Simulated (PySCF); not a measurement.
Consider C$_{5}$H$_{9}$FSe (SMILES C/C(=C\F)CC[SeH]).

Input file:

```
{"job": {"kind": "uv", "xc": "B3LYP", "basis": "def2-SVPD", "nstates": 8, "ntriplets": 3}, "charge": 0, "multiplicity": 1}
C     -1.718553    -0.042898    -0.610160
C     -0.676952     0.381767     0.377324
C     -0.550142     1.634619     0.786480
F     -1.363149     2.620352     0.363223
C      0.269030    -0.667758     0.886996
C      1.249548    -1.140137    -0.180930
Se     2.391022     0.311778    -0.877892
H     -2.250122    -0.920810    -0.245545
H     -2.430178     0.759407    -0.783651
H     -1.256013    -0.297757    -1.563758
H      0.182156     1.996784     1.493132
H     -0.301821    -1.537163     1.225456
H      0.829009    -0.275829     1.739187
H      1.910567    -1.915342     0.209595
H      0.730962    -1.532089    -1.056336
H      2.977038     0.634017     0.405096
```

Command:

```sh
OMP_NUM_THREADS=1 python probes_run.py task.json out
```

Geometry: GFN2-xTB.

The calculation used B3LYP/def2-SVPD, SCF density, gas phase in PySCF.

Predict the electron density and electron localisation function between the atoms.

Answer. C–C (1.32 Å): ρ is about 2.4 e/Å³ halfway; the ELF peaks at about 0.95 between the atoms: a multiple bond.
C–F (1.35 Å): ρ is about 2.3 e/Å³ halfway, with its minimum of 1.7 e/Å³ about 0.5 Å from C; the ELF peaks at about 0.85 between the atoms (a polar covalent bond).
C–H (1.08 Å): ρ is about 2.1 e/Å³ halfway; the ELF climbs to about 1 towards the hydrogen, as it does in any bond to H (an ordinary covalent bond to hydrogen).
C–C (1.50 Å): ρ is about 1.7 e/Å³ halfway; the ELF peaks at about 0.95 between the atoms; localised, covalent bonding.

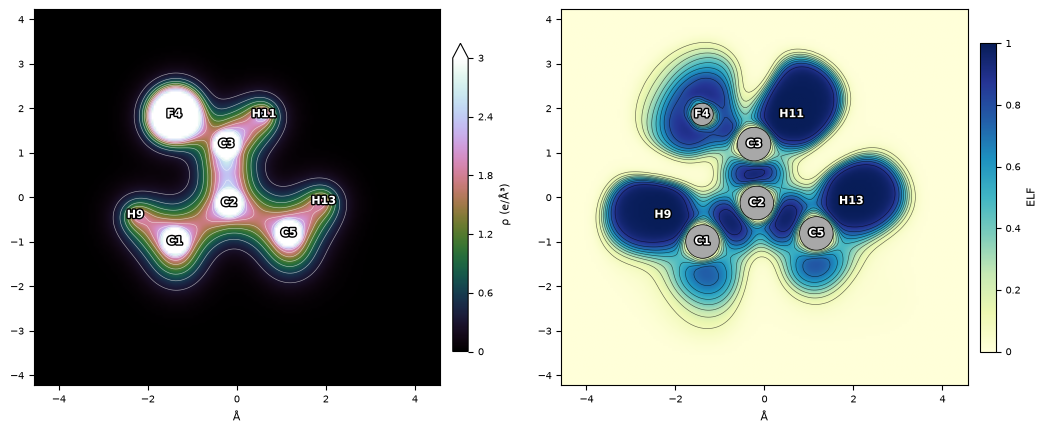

Computed electron density and electron localisation function on the plane of atoms C2, C3 and H11, in this order. Grey discs cover the atomic cores in the ELF map. 

The TDDFT B3LYP/def2-SVPD run behind this (16 atoms in its input) took 1.7 min of wall time on one thread of Arm Neoverse N1, with a peak memory of 0.98 GiB. The host was shared, so the time is rough.
